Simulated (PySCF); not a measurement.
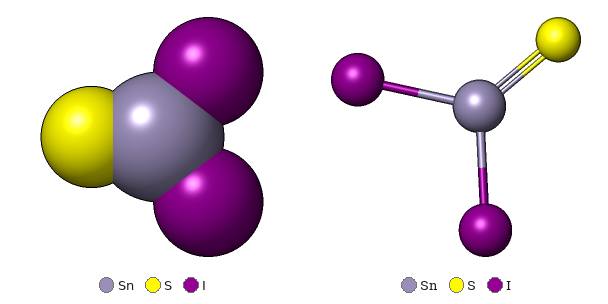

Both panels show the same species.

The geometry was computed by an optimisation with PBE/def2-SVP with core potentials.

What is the molecular formula?

SnSI2, 4 atoms: 1 tin, 1 sulfur and 2 iodine.

How many atoms are distinct by symmetry?

3: 1 Sn, 1 S, 2 I.

Write the SMILES.

[S]=[Sn]([I])[I]

Which point group does it belong to?

C2v.

The parts below concern this one geometry. Atoms keep their numbers from picture to picture.

**Geometry**

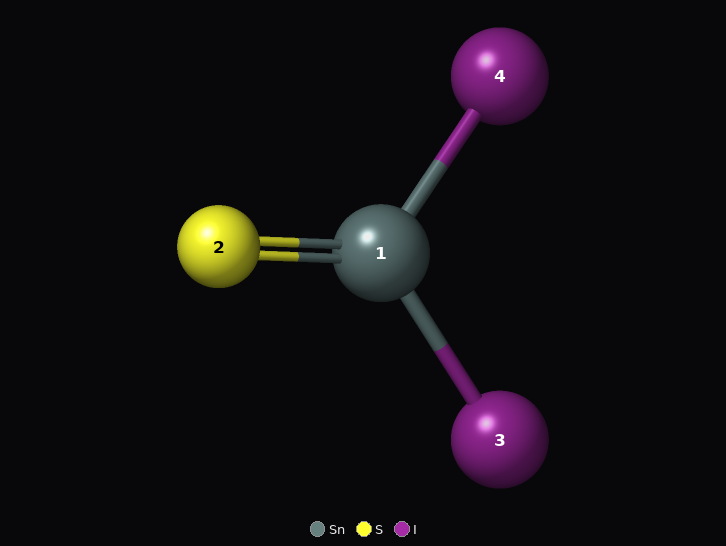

The atoms are numbered.

List the bonds and their lengths.

```csv
bond,length (Å)
Sn1–S2,2.243
Sn1–I3,2.712
Sn1–I4,2.712
```

**Dipole moment**

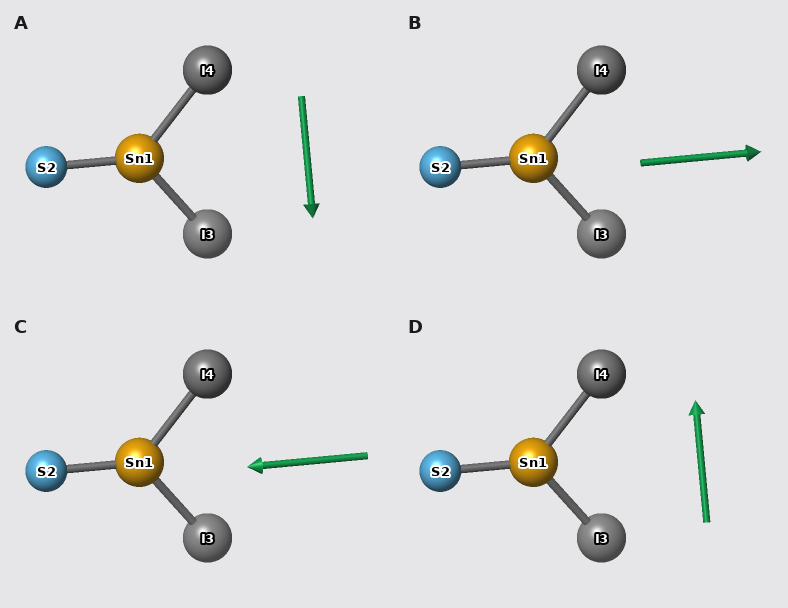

The same molecule four times, each with an arrow. Method: RKS-based PBE, Sn def2-SVP with ECP28, S def2-SVP, I def2-SVP with ECP28; scalar-relativistic core potentials; density fitting (PySCF 2.14.0).

Which arrow points along the dipole moment, from the negative to the positive end?

B. The dipole moment is 1.88 D; it points from the side of S2 to the side of I3, I4 (the outermost atoms at the two ends).

**Electronic properties**

Properties computed with RKS-based PBE, Sn def2-SVP with ECP28, S def2-SVP, I def2-SVP with ECP28; scalar-relativistic core potentials; density fitting (PySCF 2.14.0).

What is the ideal-gas entropy at 298 K (rigid rotor, harmonic)?

388.0 J/(mol K).

Estimate the harmonic zero-point energy.

6.2 kJ/mol.

Estimate the HOMO energy (Kohn–Sham orbital).

−6.13 eV.

Estimate the mean static polarisability.

116.6 bohr³.

**Vibrations**

Harmonic vibrations computed with RKS-based PBE, Sn def2-SVP with ECP28, S def2-SVP, I def2-SVP with ECP28; scalar-relativistic core potentials; density fitting (PySCF 2.14.0) at a stationary point of the same level.

How many vibrational modes are there, and where do they lie?

6 modes: 54, 71, 83, 173, 203, 459 cm⁻¹.

**Charges**

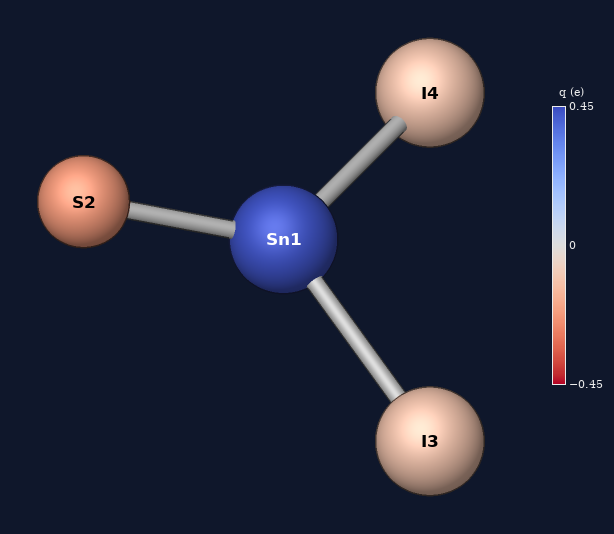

Atoms are coloured by their Mulliken charges. Level of theory: RKS-based PBE, Sn def2-SVP with ECP28, S def2-SVP, I def2-SVP with ECP28; scalar-relativistic core potentials; density fitting (PySCF 2.14.0).

Give the Mulliken charges atom by atom.

| atom | value (e) |
| --- | --- |
| Sn1 | 0.43 |
| S2 | −0.22 |
| I3 | −0.11 |
| I4 | −0.11 |

Mulliken values depend strongly on the basis set and can even reverse the polarity of a bond.

Run time: the PySCF run behind this (4 atoms in its input) took 2.1 min (wall time) on 2 threads of Arm Neoverse N1. The host was shared with other jobs.
